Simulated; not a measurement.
## SiN₂H₄ClF: single-point calculation

The run: single-point calculation of SiN₂H₄ClF, SMILES N[Si](N)(F)Cl. Method and program: B3LYP/6-31G*, RKS.

A bond length was changed on purpose from its optimised value.

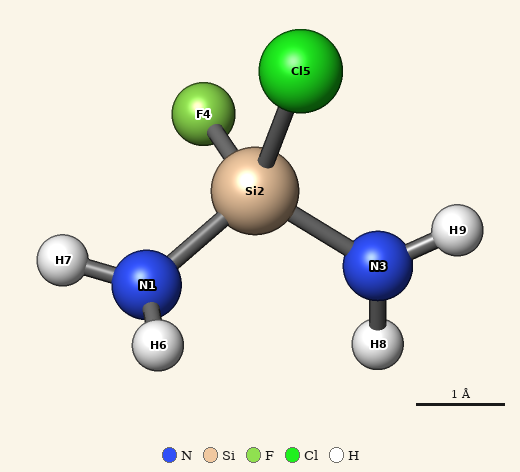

The structure (ball-and-stick view, seen at a tilt; atoms are numbered from 1 in the order of the input). Bond lengths as drawn: Cl–Si 2.05 Å, F–Si 1.59 Å, H–N 1.01 to 1.16 Å and N–Si 1.68 to 1.69 Å.

**Input**
```yaml
crystal:
  periodic: [false, false, false]
  atoms:
    - {symbol: N, position_ang: [-0.998110, 0.616045, -0.833742]}
    - {symbol: Si, position_ang: [0.518990, 0.095545, -0.307442]}
    - {symbol: N, position_ang: [0.383490, -0.574455, 1.231558]}
    - {symbol: F, position_ang: [1.026990, -0.878855, -1.460542]}
    - {symbol: Cl, position_ang: [1.995590, 1.514545, -0.158342]}
    - {symbol: H, position_ang: [-1.550510, 1.235145, -0.264442]}
    - {symbol: H, position_ang: [-1.182110, 0.737945, -1.815842]}
    - {symbol: H, position_ang: [-0.423900, -1.367700, 1.471900]}
    - {symbol: H, position_ang: [1.160290, -0.596955, 1.869158]}
basis:
  gaussian:
    orbitals: 6-31G_st_-spherical.json
total_charge: 0
hamiltonian:
  xc: {name: B3LYP}
accuracy: high
output: {orbitals: {seedname: orbitals}}
```

Machine: 1 thread of Arm Neoverse V2, 24 GiB of memory available, shared host.

Run as:
```bash
dft run molecule.yaml --threads 1 --pin off --max-ram 2610MiB --events-out events.jsonl --progress --plain --runs-dir runs
```

**The program's output**
```
Functional definition: B3LYP
  name "B3LYP"
  parameter a0 = 0.2
  parameter ax = 0.72
  parameter ac = 0.81
  exchange = (1 - a0 - ax)*slater_x + ax*b88_x + a0*exact_x
  correlation = (1 - ac)*vwn_rpa_c + ac*lyp_c
1947 factors; integrals over basis functions are off by at most 8.1e-9 eV
mean field evaluation 1: about -26155.1162 eV, gradient 7.7e1 eV
mean field evaluation 2: about -26142.9504 eV, gradient 1.0e2 eV
mean field evaluation 4: about -26166.2133 eV, gradient 4.0e0 eV
mean field evaluation 8: about -26166.4367 eV, gradient 3.8e-1 eV
mean field evaluation 16: about -26166.4371 eV, gradient 6.3e-5 eV
mean field -26166.43707448 eV, -961.5988262391 hartree, gradient 4.3e-8 eV, S^2 0.000000; 0 other end points of the search recorded, 0 dependent functions left out
reference -26166.43711350 eV, -961.5988276728 hartree; 29, 29 occupied and 57, 57 virtual orbitals, 1947 factors
Total energy: -26166.43711350 eV, -961.5988276728 hartree
```

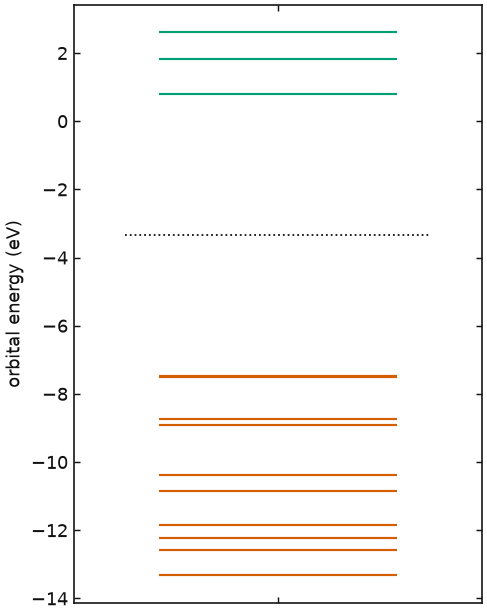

Orbital energies near the frontier; the dotted line parts filled from empty levels, and levels within 0.02 eV of each other stand side by side. Highest filled −7.47 eV, lowest empty 0.81 eV, 8.28 eV apart.

**Key numbers**

```csv
quantity,value
outcome,converged
total energy,−961.598828 hartree
basis functions,86
SCF solution under orbital rotations,stable
HOMO,−7.47 eV
LUMO,0.81 eV
wall time,11 s
peak memory,0.31 GiB
```
